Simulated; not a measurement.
Structure (in its standard cell), the geometry relaxed at fixed volume with DFT PBE, scalar-relativistic, plane waves, PAW; the starting structure was generated, so it need not be a known form of this composition:

```yaml
crystal:
  lattice:
    - [4.42856, 0.00000, 0.00000]
    - [-2.21428, 3.83525, 0.00000]
    - [0.00000, 0.00000, 7.74672]
  atoms:
    - { symbol: Ac, position: [0.33333, 0.66667, 0.25000] }
    - { symbol: Ac, position: [0.66667, 0.33333, 0.75000] }
    - { symbol: As, position: [0.00000, 0.00000, 0.00000] }
    - { symbol: As, position: [0.00000, 0.00000, 0.50000] }
```

### What does the kinematic electron diffraction pattern along [210] look like at 200 kV (B = 1 Å²)?

The spots form a rectangular net whose two shortest vectors correspond to d = 3.87 Å and 2.21 Å, 90.0° apart. They are 0 0 2 and 1 -2 0. The pattern has symmetry 2mm. A glide plane extinguishes reflections such as 1 -2 -1, 1 -2 1, 1 -2 -3; a screw axis and a glide plane both extinguish reflections such as 0 0 1, 0 0 3, 0 0 5.

Strongest reflections with d > 0.80 Å, one of each family (|F|² from tabulated Gaussian fits of the electron scattering factors, times a small damping for the curvature of the Ewald sphere):

```json
{"hkl": "1 -2 0", "d (Å)": "2.214", "I (strongest = 100)": "100"}
{"hkl": "0 0 4", "d (Å)": "1.937", "I (strongest = 100)": "75"}
{"hkl": "0 0 2", "d (Å)": "3.873", "I (strongest = 100)": "38"}
{"hkl": "1 -2 4", "d (Å)": "1.458", "I (strongest = 100)": "38"}
{"hkl": "2 -4 0", "d (Å)": "1.107", "I (strongest = 100)": "17"}
{"hkl": "0 0 8", "d (Å)": "0.968", "I (strongest = 100)": "11"}
```

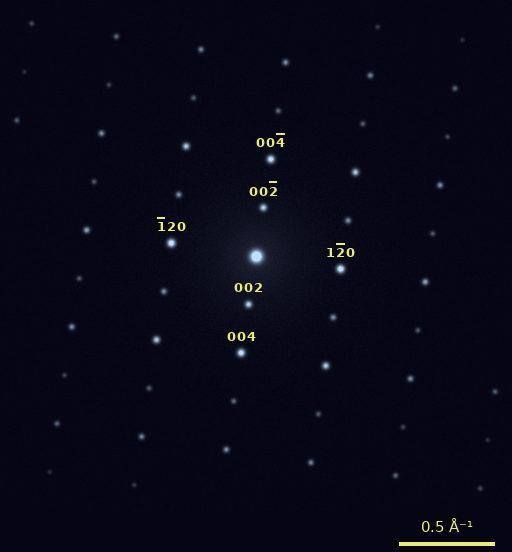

Calculated pattern, seen from the source side with [210] pointing towards the source.

The PBE fixed-volume relaxation behind this (4 atoms in its input) took 58 s of wall time on 2 threads of Intel Xeon Platinum 8375C (Ice Lake), with a peak memory of 1 GiB. Launch command: `dft run input.yaml --threads 2 --pin off --max-ram 3072MiB --backend cpu --events-out ev --progress --plain --runs-dir out`. The host was shared, so the time is rough. The program was a development build.
